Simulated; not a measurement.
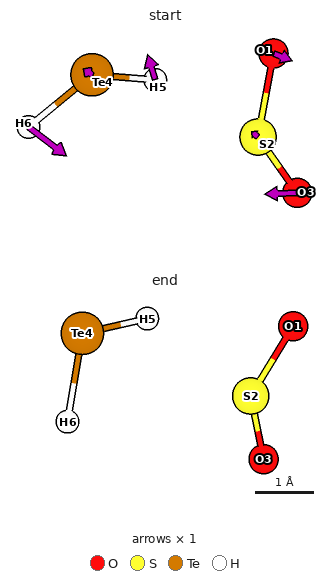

The structure of H₂TeSO₂ before (top) and after (bottom) a relaxation, at one scale. The purple arrows give the displacements, at their true length.

The picture is a ball-and-stick view, seen at a tilt.

Method: RKS PBE0-D4/def2-TZVP.

Input
```yaml
crystal:
  periodic: [false, false, false]
  atoms:
    - {symbol: O, position_ang: [-1.030186, 0.194573, -1.816017]}
    - {symbol: S, position_ang: [0.130992, 1.069706, -1.475783]}
    - {symbol: O, position_ang: [1.486372, 0.591851, -1.854346]}
    - {symbol: Te, position_ang: [-0.788862, -0.126560, 1.525858]}
    - {symbol: H, position_ang: [0.003810, -1.384988, 0.744982]}
    - {symbol: H, position_ang: [0.197974, -0.344680, 2.875407]}
basis:
  gaussian: {orbitals: def2-TZVP}
hamiltonian: {xc: pbe0, dispersion: d4}
relax: {f_tol: 0.005, max_steps: 200}
```

Command:
```bash
dft run in.yaml --threads 4 --pin off --events-out ev --progress --plain --max-ram 9574MiB
```

**What changed between the two?**

After 35 accepted moves (41 points after the start) the energy has fallen by 0.219 eV. Largest force component: 2.8 eV/Å at the start, 0.00057 eV/Å at the end. The line search rejected the trial steps at points 1, 6, 11, 13, 29, 37 of the run, counted from 0. The largest move after the best rigid fit is that of H6, 0.88 Å. Largest moves by element: H 0.88 Å, O 0.59 Å, Te 0.23 Å, S 0.17 Å. Near-neighbour distances that change, for instance: S2–Te4 3.360 → 3.435 Å, O1–S2 1.493 → 1.435 Å, Te4–H6 1.686 → 1.656 Å, Te4–H5 1.680 → 1.655 Å.

Limits of the set-up: the start holds two separate molecules, 3.2 Å apart at their closest, whose relative position is a soft coordinate.

Cost: the PBE0-D4/def2-TZVP relaxation behind this (6 atoms in its input) took 59 s of wall time on 4 threads of Intel Xeon Platinum 8488C. The host was shared, so the time is rough. The program was a development build.
